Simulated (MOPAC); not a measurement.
# AM1 run of AlNH2F (SMILES [NH2][Al][F])

Aim: the vertical ionisation energy of AlNH2F at AM1, from 2 runs. 

The results are computed with MOPAC 23.2.5.

7 further runs of the same task are left out: 7 set aside as unsound or not needed.

## 1. Starting point

AlNH2F: 5 atoms, total charge 0, spin state doublet. As SMILES, `[NH2][Al][F]`. Geometry: optimised at AM1. This is one conformer, not always the lowest.

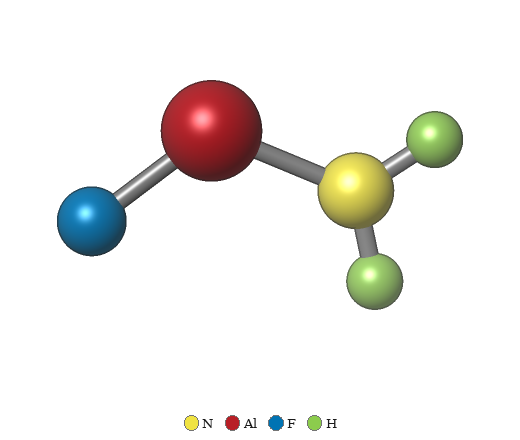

The structure, seen from a chosen angle (nitrogen yellow, aluminium red, fluorine blue, hydrogen green).

## 2. The harmonic vibrations at AM1

Input file mol.mop:

```
am1 uhf thermo(200,600,200) force aux(precision=6) threads=1
AlFH2N

N -0.353359 1 0.464804 1 -0.226496 1
Al 0.604865 1 -0.286614 1 0.904495 1
F 1.186120 1 -1.726668 1 0.610015 1
H -0.748806 1 1.363117 1 -0.107795 1
H -0.605508 1 0.080585 1 -1.104053 1
```

Launch:

```sh
mopac mol.mop
```

mol.out:

```text
MOPAC v23.2.5
AM1 CALCULATION RESULTS
[...]
           Empirical Formula: H2 N Al F  =     5 atoms
      MOLECULAR POINT GROUP   :   Cs
[...]
 DIPOLE           X         Y         Z       TOTAL
 POINT-CHG.    -0.777    -2.273     0.000     2.402
 HYBRID        -1.098     1.472     0.000     1.836
 SUM           -1.875    -0.801     0.000     2.039
          GRADIENT NORM =   0.02369
[...]
          ZERO POINT ENERGY      18.779 KCAL/MOL
[...]
 FREQUENCY           261.09         N 1 -- H 5         +34.1% (207.6%)     72.1%
[...]
 FREQUENCY           365.88         N 1 -- H 5         +56.6% ( 98.0%)      0.0%
[...]
 FREQUENCY          1156.89         Al2 -- F 3         +52.8% ( 88.5%)     96.5%
[...]
 FREQUENCY          1727.13         N 1 -- H 4         +48.6% ( 59.8%)      2.5%
[...]
 FREQUENCY          3517.31         N 1 -- H 5         +70.1% ( 85.6%)     99.0%
[...]
 FREQUENCY          3581.44         N 1 -- H 4         +71.8% ( 83.5%)     99.1%
[...]
   TEMP. (K)   PARTITION FUNCTION   H.O.F.    ENTHALPY  HEAT CAPACITY ENTROPY
                                   KCAL/MOL   CAL/MOLE    CAL/K/MOL  CAL/K/MOL
 298.00  VIB.     0.1798D+01                   663.4556     5.3669     3.3926
         ROT.     0.2025D+05                   888.2803     2.9808    22.6855
         INT.     0.3641D+05                  1551.7359     8.3477    26.0782
         TRA.     0.4720D+27                  1480.4672     4.9680    38.2909
         TOT.                      -98.557    3032.2031    13.3157    64.3691
 200.00  VIB.     0.1285D+01                   238.4135     3.2761     1.6908
         ROT.     0.1113D+05                   596.1613     2.9808    21.4969
[...]
           FORCE CONSTANT IN CARTESIAN COORDINATES (Millidynes/A)
    ATOM   CHEMICAL       X               Y               Z
   NUMBER   SYMBOL  FORCE CONSTANT  FORCE CONSTANT  FORCE CONSTANT
      1       N       10.968778        9.435877        0.763133
      2      Al        8.191684        6.632369        0.135151
      3       F        2.343333        6.057191        0.052632
      4       H        2.921776        5.200016        0.175120
      5       H        2.964186        5.026949        0.122400
[...]
 * JOB ENDED NORMALLY *
[...]
```

It took 0.08 s on 1 thread of Arm Neoverse N1, shared host.

## 3. The singlet cation: a single-point energy at AM1

Input file alfh2n.mop:

```
CHARGE=1 1SCF DISP SINGLET AM1 AUX(PRECISION=6) T=10M THREADS=1
energy of AlFH2N

N     -0.353359 +1     0.464804 +1    -0.226496 +1
Al     0.604865 +1    -0.286614 +1     0.904495 +1
F      1.186120 +1    -1.726668 +1     0.610015 +1
H     -0.748806 +1     1.363117 +1    -0.107795 +1
H     -0.605508 +1     0.080585 +1    -1.104053 +1
```

Launch:

```sh
mopac alfh2n.mop
```

alfh2n.out:

```text
MOPAC v23.2.5
AM1 CALCULATION RESULTS

 *  AM1        - The AM1 Hamiltonian to be used
 *  SINGLET    - SPIN STATE DEFINED AS A SINGLET
 *
 *
 *
 *                 CHARGE ON SYSTEM = +1
 *
 *
 *
 *  1SCF       - DO 1 SCF AND THEN STOP
 *  THREADS=1  - MULTI-THREADING NOT USED
 *  AUX        - OUTPUT AUXILIARY INFORMATION
 *  DISP       - PRINT DISPERSION AND HYDROGEN BOND ENERGIES
CHARGE=1 1SCF DISP SINGLET AM1 AUX(PRECISION=6) T=10M THREADS=1
 energy of AlFH2N

   ATOM   CHEMICAL          X               Y               Z
  NUMBER   SYMBOL      (ANGSTROMS)     (ANGSTROMS)     (ANGSTROMS)

     1       N         -0.35335900  *   0.46480400  *  -0.22649600  *
     2      Al          0.60486500  *  -0.28661400  *   0.90449500  *
     3       F          1.18612000  *  -1.72666800  *   0.61001500  *
     4       H         -0.74880600  *   1.36311700  *  -0.10779500  *
     5       H         -0.60550800  *   0.08058500  *  -1.10405300  *

          CARTESIAN COORDINATES

    NO.       ATOM           X           Y           Z

     1         N         -0.3534      0.4648     -0.2265
     2        Al          0.6049     -0.2866      0.9045
     3         F          1.1861     -1.7267      0.6100
     4         H         -0.7488      1.3631     -0.1078
     5         H         -0.6055      0.0806     -1.1041

           Empirical Formula: H2 N Al F  =     5 atoms

      MOLECULAR POINT GROUP   :   Cs

 SINGLET STATE CALCULATION

      RHF CALCULATION, NO. OF DOUBLY OCCUPIED LEVELS = 8

 -------------------------------------------------------------------------------
 CHARGE=1 1SCF DISP SINGLET AM1 AUX(PRECISION=6) T=10M THREADS=1
 energy of AlFH2N

     1SCF WAS SPECIFIED, SO BFGS WAS NOT USED
     SCF FIELD WAS ACHIEVED

                              AM1 CALCULATION

          FINAL HEAT OF FORMATION =         88.40489 KCAL/MOL =     369.88607 KJ/MOL

          TOTAL ENERGY            =     -17612.80273 KCAL/MOL = ELECTRONIC ENERGY + CORE-CORE REPULSION
          ENERGY OF ATOMS         =      17701.20762 KCAL/MOL
                              SUM =         88.40489 KCAL/MOL
          DISPERSION ENERGY       =          0.00000 KCAL/MOL
                              SUM =         88.40489 KCAL/MOL = FINAL HEAT OF FORMATION

          TOTAL ENERGY            =       -763.76341 EV
          ELECTRONIC ENERGY       =      -1397.72556 EV
          CORE-CORE REPULSION     =        633.96215 EV
          COSMO AREA              =         90.43 SQUARE ANGSTROMS
          COSMO VOLUME            =         75.91 CUBIC ANGSTROMS

          IONIZATION POTENTIAL    =         16.352525 EV
          HOMO LUMO ENERGIES (EV) =        -16.353 -8.004
          NO. OF FILLED LEVELS    =          8
          MOLECULAR WEIGHT        =         62.0024         POINT GROUP:  Cs

          MOLECULAR DIMENSIONS (Angstroms)

            Atom       Atom       Distance
            H     4    F     3     3.71564
            H     5   Al     2     1.97027
            H     4    N     1     0.00017

          SCF CALCULATIONS        =          1

          WALL-CLOCK TIME         =      0.012 SECONDS
          COMPUTATION TIME        =      0.010 SECONDS

   ATOM   CHEMICAL          X               Y               Z
  NUMBER   SYMBOL      (ANGSTROMS)     (ANGSTROMS)     (ANGSTROMS)

     1       N         -0.35335900  *   0.46480400  *  -0.22649600  *
     2      Al          0.60486500  *  -0.28661400  *   0.90449500  *
     3       F          1.18612000  *  -1.72666800  *   0.61001500  *
     4       H         -0.74880600  *   1.36311700  *  -0.10779500  *
     5       H         -0.60550800  *   0.08058500  *  -1.10405300  *

                             CARTESIAN COORDINATES

   1    N       -0.353359000     0.464804000    -0.226496000
   2   Al        0.604865000    -0.286614000     0.904495000
   3    F        1.186120000    -1.726668000     0.610015000
   4    H       -0.748806000     1.363117000    -0.107795000
   5    H       -0.605508000     0.080585000    -1.104053000

           Empirical Formula: H2 N Al F  =     5 atoms

      MOLECULAR POINT GROUP   :   Cs

                  EIGENVALUES
 -53.82898 -38.23318 -22.30349 -21.86177 -20.53020 -20.47563 -19.74546 -16.35252
  -8.00390  -5.11457  -3.42894  -2.16102   0.05055   0.88973

              NET ATOMIC CHARGES AND DIPOLE CONTRIBUTIONS

  ATOM NO.   TYPE          CHARGE      No. of ELECS.   s-Pop       p-Pop
    1          N          -0.571468        5.5715     1.47965     4.09182
    2         Al           1.339388        1.6606     0.65248     1.00813
    3          F          -0.267235        7.2672     1.86269     5.40454
    4          H           0.228514        0.7715     0.77149
    5          H           0.270801        0.7292     0.72920
 DIPOLE           X         Y         Z       TOTAL
 POINT-CHG.    -0.792     3.221     1.655     3.707
 HYBRID         0.177     0.494     0.840     0.990
 SUM           -0.614     3.715     2.495     4.517

          ATOMIC ORBITAL ELECTRON POPULATIONS

     Atom    s        px        py        pz
    1  N   1.47965   1.55636   1.27786   1.25760
    2 Al   0.65248   0.38594   0.34479   0.27740
    3  F   1.86269   1.87697   1.70392   1.82366
    4  H   0.77149
    5  H   0.72920

 *                    *
 * JOB ENDED NORMALLY *
 *                    *

 TOTAL JOB TIME:             0.02 SECONDS

 == MOPAC DONE ==
```

It took 0.04 s on 1 thread of Arm Neoverse N1, shared host.

## 4. Outcome

At AM1:

```
                                          quantity           value
                     run 2, AM1: heat of formation  -98.6 kcal/mol
            run 2, AM1: lowest harmonic wavenumber        261 cm⁻¹
           run 2, AM1: highest harmonic wavenumber       3581 cm⁻¹
                     run 2, AM1: zero-point energy     78.6 kJ/mol
                      singlet cation: total energy    -28.06779 Eh
                       singlet cation: HOMO energy       -16.35 eV
                       singlet cation: LUMO energy        -8.00 eV
                     singlet cation: HOMO–LUMO gap         8.35 eV
                 singlet cation: heat of formation   88.4 kcal/mol
vertical ionisation energy (to the singlet cation)        8.107 eV
```

What this shows: Removing an electron at fixed nuclei costs 8.11 eV (782 kJ/mol). Only the singlet of the ionised species was computed; a triplet could lie lower. All 9 modes (run 2, AM1) are real, so the shape is a minimum at this level.
